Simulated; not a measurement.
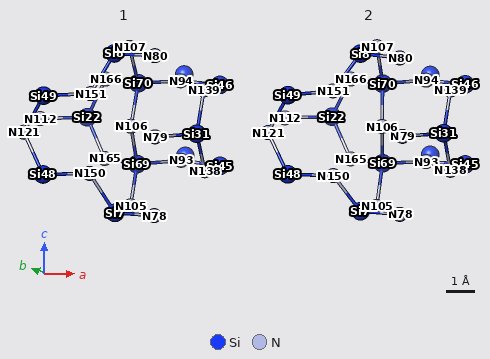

Two geometries of a defect cell of composition Si₇₁N₉₆ (cell charge +1), drawn at one scale. One is the start of a relaxation, the other its converged end. A ball-and-stick model of the atoms within 4.2 Å of the atom that moves most (axes of the cell of the calculation (origin shifted)), seen slightly off an axis.

The calculation used DFT, PBEsol, PAW, plane waves. Set-up: plane-wave cutoff 420 eV; k-point mesh 1 × 1 × 1; mesh shifted by (0.25, 0.25, 0.25); collinear spin; atoms relaxed in a fixed cell; force threshold 0.03 eV/Å; at most 80 steps.

### Which geometry has the lower energy?

Structure 2 is the relaxed one. Over 5 geometry steps the energy falls by 3.317 eV per cell of the calculation. Largest force component: 2.7 eV/Å at the start, 0.018 eV/Å at the end. An N atom moves most: 0.22 Å roughly along +a. By element the largest moves are N 0.22 Å, Si 0.10 Å. The cell stays as it was. Some distances before and after: N–Si 1.749 → 1.682 Å, N–Si 1.678 → 1.739 Å, N–Si 1.765 → 1.708 Å, N–Si 1.776 → 1.728 Å. Bond angles that change, for instance: Si–N–Si 123.0° → 130.9°, Si–N–Si 123.1° → 130.3°, N–Si–N 105.8° → 112.6°. Cost: 33 s on 1 × NVIDIA GB300 Max-Q with 8 threads of Arm Neoverse-V2, peak memory 2.5 GiB.

Limits of the set-up: the cell is charged, on a uniform background, and energies carry no finite-size correction.
